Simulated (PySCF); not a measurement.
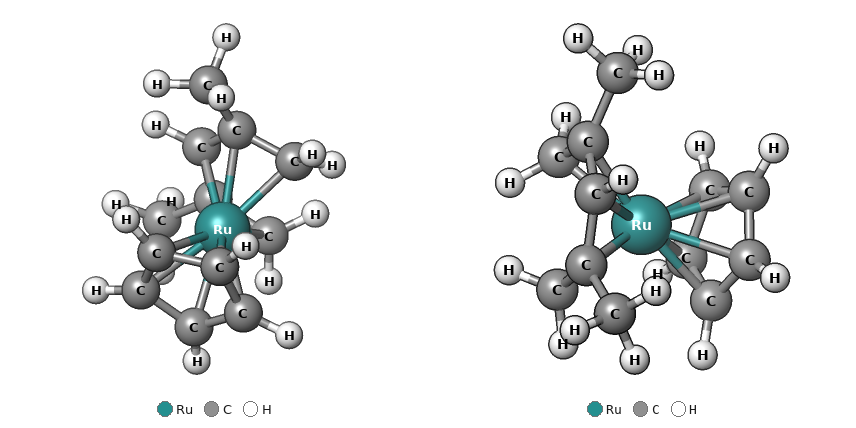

Source: calculation with PySCF.

Both panels show the same species.

The species is neutral and a spin singlet.

Give the formula.

C12H16Ru, 29 atoms: 12 carbon, 16 hydrogen and 1 ruthenium.

Count the bonded pairs by element.

16 C–H, 11 C–C, 10 C–Ru.

What is its SMILES?

C[C]12=[CH2]->[Ru+2]<-1345678(<-[CH2]=[C]->3(C)[CH-]->42)<-[cH]1[cH]->5[cH]->6[cH-]->7[cH]->81

Run time: the PBE0-D3(BJ)/def2-SVP geometry optimisation behind this (29 atoms in its input) needed 6.9 min on 2 threads of Intel Xeon Platinum 8581C, with a peak memory of 2.4 GiB. The host was shared with other jobs, which can slow a run.
